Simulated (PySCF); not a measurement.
Atomic calculation for Mo

System: Mo, configuration 1s2 2s2 2p6 3s2 3p6 3d10 4s2 4p6 4d6, multiplicity 5.
Method: unrestricted wB97M-V, def2-TZVPPD with ECP28, scalar-relativistic core potential (PySCF).

### Key numbers

| quantity | value |
| --- | --- |
| outcome | converged |
| total energy (valence electrons, under a core potential) | −67.896199 hartree |
| ⟨S²⟩ | 6.004 |
| ⟨L²⟩ | 6.82 |
| SCF iterations | 13 |
| hardware | 1 CPU thread, shared host |
| CPU time | 2.5 s (integrals apart) |

### Remarks

This is not the ground configuration of the species.

### The input
```python
from pyscf import gto, scf, dft, mp, cc
mol = gto.M(atom="Mo 0 0 0", charge=0, spin=4, symmetry="D2h",
            basis="def2-TZVPPD",
            ecp="def2-TZVPPD")
mf = dft.UKS(mol, xc="WB97M_V")
mf.irrep_nelec = {'Ag': (3, 1), 'B1g': (1, 1), 'B2g': (1, 0), 'B3g': (1, 0), 'B1u': (1, 1), 'B2u': (1, 1), 'B3u': (1, 1)}
mf.kernel()
```

The script is an equivalent of what the driver set up; the driver started from orbitals of its own, so the log can be shorter than this script's would be, and it computed the properties (radii, ⟨L²⟩, response) afterwards. It held the occupations shell by shell, which the script's counts by irreducible representation don't always enforce.

### Output (extracts)
```
damping factor = 0
level_shift factor = 0
DIIS = <class 'pyscf.scf.diis.CDIIS'>
diis_start_cycle = 1
diis_space = 10
diis_damp = 0
SCF conv_tol = 1e-09
SCF conv_tol_grad = None
number electrons alpha = 9  beta = 5
XC functionals = WB97M_V
    N. Mardirossian and M. Head-Gordon.,  J. Chem. Phys. 144, 214110 (2016)
NLC functional = WB97M_V
cycle= 1 E= -67.8997524435095  delta_E= -0.00513  |g|= 0.0182  |ddm|= 0.162
cycle= 2 E= -67.9007063648109  delta_E= -0.000954  |g|= 0.0114  |ddm|= 0.0517
cycle= 3 E= -67.9016291452603  delta_E= -0.000923  |g|= 0.0118  |ddm|= 0.047
cycle= 4 E= -67.9021874330302  delta_E= -0.000558  |g|= 0.0118  |ddm|= 0.0268
cycle= 5 E= -67.8985975362372  delta_E= 0.00359  |g|= 0.0111  |ddm|= 0.193
cycle= 6 E= -67.8976042660391  delta_E= 0.000993  |g|= 0.0066  |ddm|= 0.0794
cycle= 7 E= -67.8960644321168  delta_E= 0.00154  |g|= 0.0178  |ddm|= 0.215
cycle= 8 E= -67.896061724665  delta_E= 2.71e-06  |g|= 0.0181  |ddm|= 0.00233
cycle= 9 E= -67.896198254223  delta_E= -0.000137  |g|= 0.000537  |ddm|= 0.0547
cycle= 10 E= -67.8961988330172  delta_E= -5.79e-07  |g|= 0.000245  |ddm|= 0.00642
cycle= 11 E= -67.8961988130576  delta_E= 2e-08  |g|= 4.53e-05  |ddm|= 0.00287
cycle= 12 E= -67.8961988161512  delta_E= -3.09e-09  |g|= 3.13e-05  |ddm|= 0.000335
cycle= 13 E= -67.8961988166886  delta_E= -5.37e-10  |g|= 1e-05  |ddm|= 0.000109
converged SCF energy = -67.8961988166886  <S^2> = 6.0044781  2S+1 = 5.0017909
```

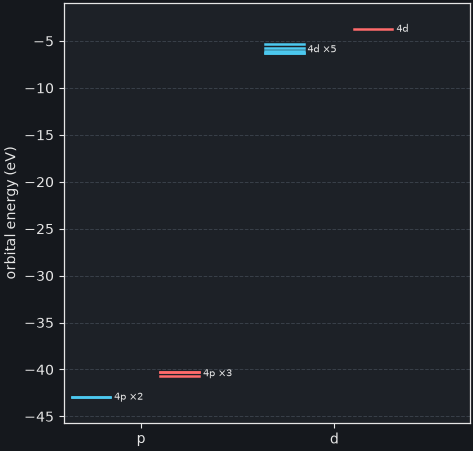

Fig. 1: Orbital energies of the mean field, from the top down to −42.9 eV, by angular momentum, α spin at the left of each column and β at the right; ×n counts the orbitals under one label. The highest filled orbital is 4d β at −3.73 eV, the lowest empty one s α at −0.554 eV.
